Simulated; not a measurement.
Abstraction of Br: SiH(CH3)2Br + BHBr → SiH(CH3)2 + BHBr2

Gas-phase species: SiH(CH3)2Br, singlet; BHBr `[BH]Br`, doublet; SiH(CH3)2, doublet; BHBr2 `BrBBr`, singlet. A radical takes Br: the energy is the difference in strength between the Si–Br bond broken and the B–Br bond made.

Shapes, held fixed at every level: PBE0-D4/def2-TZVP. Programs: an electronic-structure code. The zero-point and thermal change to 298 K, harmonic and unscaled (PBE0-D4/def2-TZVP), is +2.1 kJ/mol.

| level | kind | ΔH(298 K) (kJ/mol) | less CCSD(T)/def2-TZVPP |
| --- | --- | --- | --- |
| HF/def2-SVP | Hartree–Fock | -10.9 | +10.5 |
| SPW92/def2-TZVPP | LDA | -38.2 | -16.8 |
| B3LYP-D4/def2-TZVPP | global hybrid | -21.7 | -0.3 |
| PBE0-D4/def2-TZVPP | global hybrid | -23.9 | -2.5 |
| r2SCAN0-D4/def2-TZVPP | global hybrid | -15.0 | +6.4 |
| B2PLYP/def2-TZVPP | double hybrid | -22.0 | -0.6 |
| CCSD/def2-SVP | coupled cluster or CI | -32.7 | -11.3 |
| CCSD(T)/def2-TZVPP | coupled cluster or CI | -21.4 | 0.0 |

The highest level, CCSD(T)/def2-TZVPP, gives ΔH(298 K) = -21.4 kJ/mol; the levels span -38.2 to -10.9. The column of differences is taken from that level and isn't an error. No measured value is set beside it here. Open shells run unrestricted. Relativity is left out for Br. Outer-core shells of Br are correlated, in sets that cover them unevenly.

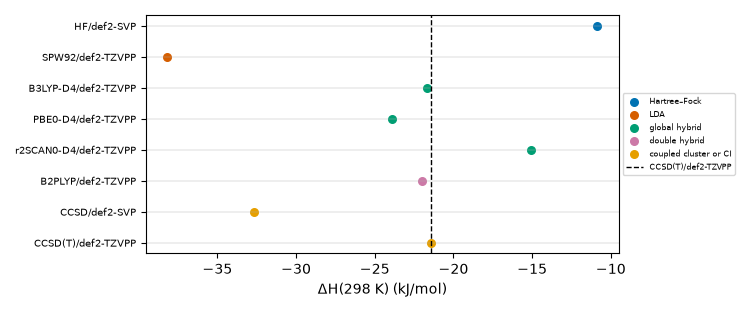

The values of the table, level by level.

Run times: 32 timed runs behind this (inputs of 3 to 11 atoms) took 0.45 s to 11 min of wall time each (median 3.7 s), on 2 to 4 threads of Arm Neoverse V1 or Intel Xeon at 2.6 GHz (where recorded). Of these: PBE0-D4/def2-TZVPP single point (4 runs), 1 to 4.6 s each; PBE0-D4/def2-TZVP vibrational analysis (4 runs), 9 s to 2.1 min each. The times give a sense of scale, and aren't a controlled comparison. Some hosts were shared, and the program was a development build.
